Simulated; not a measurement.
# CH8BFN2Si: what the fields show

```yaml
atoms:
  - { symbol: C, position_ang: [0.0195, -0.2764, 1.7539] }
  - { symbol: Si, position_ang: [1.2564, -0.6677, 0.4080] }
  - { symbol: F, position_ang: [2.4652, 0.4280, 0.5560] }
  - { symbol: N, position_ang: [0.5784, -0.6200, -1.1856] }
  - { symbol: B, position_ang: [-0.5337, 0.0700, -1.7868] }
  - { symbol: N, position_ang: [-1.4328, 0.8999, -1.0918] }
  - { symbol: H, position_ang: [0.4522, -0.5214, 2.7373] }
  - { symbol: H, position_ang: [-0.9116, -0.8529, 1.6357] }
  - { symbol: H, position_ang: [-0.2278, 0.7979, 1.7704] }
  - { symbol: H, position_ang: [1.9037, -1.9931, 0.5908] }
  - { symbol: H, position_ang: [1.1137, -1.1587, -1.8627] }
  - { symbol: H, position_ang: [-0.7207, -0.0821, -2.9735] }
  - { symbol: H, position_ang: [-1.3929, 1.1149, -0.1038] }
  - { symbol: H, position_ang: [-2.2000, 1.3528, -1.5701] }
```

Theory: RKS B3LYP/def2-SVP.

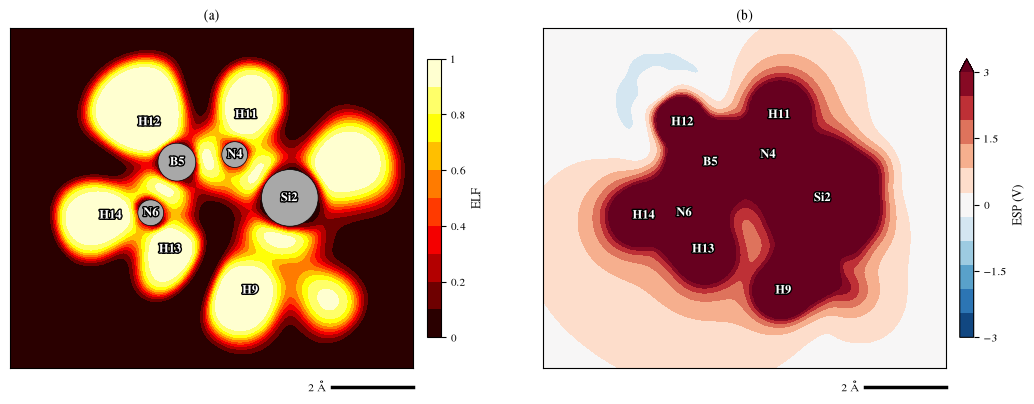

Figure 1. (a) ELF; (b) electrostatic potential on the plane of atoms B5, N6 and H14. Grey discs cover the atomic cores in the ELF map.

Read the bonding off the picture.

Answer.
- Atoms in the plane: Si, N, B and H.
- B–N (1.41 Å): the ELF peaks at about 0.95 between the atoms; a polar covalent bond.
- Si–N (1.73 Å): the ELF peaks at about 0.90 between the atoms: a shared but strongly polarised pair.
- N–H (1.01 Å): the ELF climbs to about 1 towards the hydrogen, as it does in any bond to H (an ordinary covalent bond to hydrogen).
- B–H (1.21 Å): the ELF climbs to about 1 towards the hydrogen; an ordinary covalent bond to hydrogen.
- In this plane, outside the dense part of the molecule, the potential is most negative (−0.3 V) near H12.

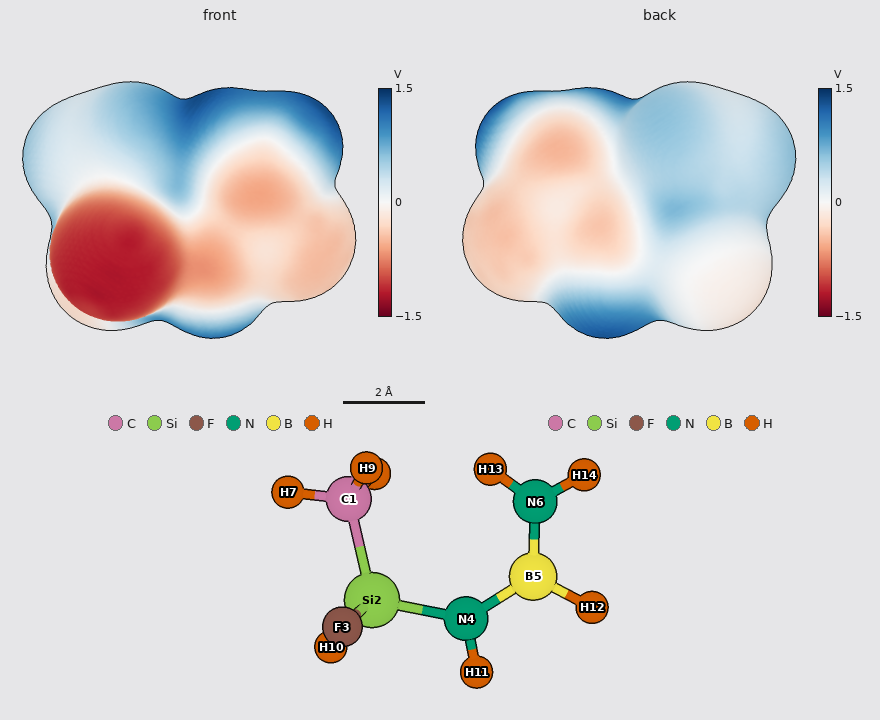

Figure 2. The molecular electrostatic potential painted on the density surface at 0.001 e/bohr³, seen from the front and from behind; red is negative and blue positive. The bare structure is drawn below in the same view.

Describe the electrostatic potential map.

Answer. The most negative region (about −1.2 V) lies over F3, the most positive (about +1.3 V) over H11, H13 and H14.

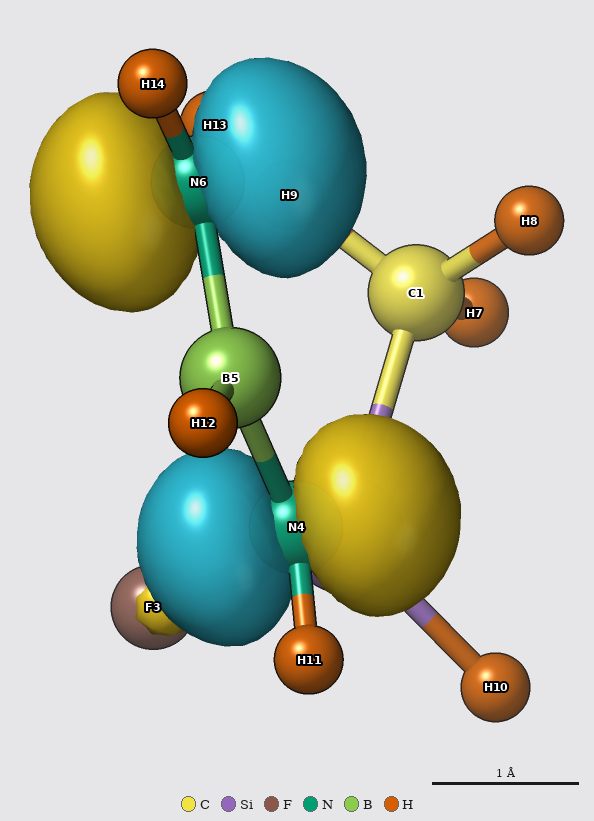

Figure 3. The HOMO at ±0.2 Å⁻³ᐟ² (yellow and cyan are the two phases), seen at an oblique angle.

Describe this orbital and give its energy.

Answer. It lies mainly on N6 (about 40 %) and N4 (about 35 %); largely a combination of lone pairs on N6 and N4. Its energy is −6.97 eV.

The B3LYP/def2-SVP relaxation behind this (14 atoms in its input) took 72 s (wall time) on 2 threads of Intel Xeon Platinum 8581C (Emerald Rapids), with a peak memory of 0.34 GiB. Command: `dft run input.yaml --threads 2 --pin off --max-ram 3072MiB --backend cpu --events-out ev --progress --plain --runs-dir out`. The host was shared, and the program was a development build.
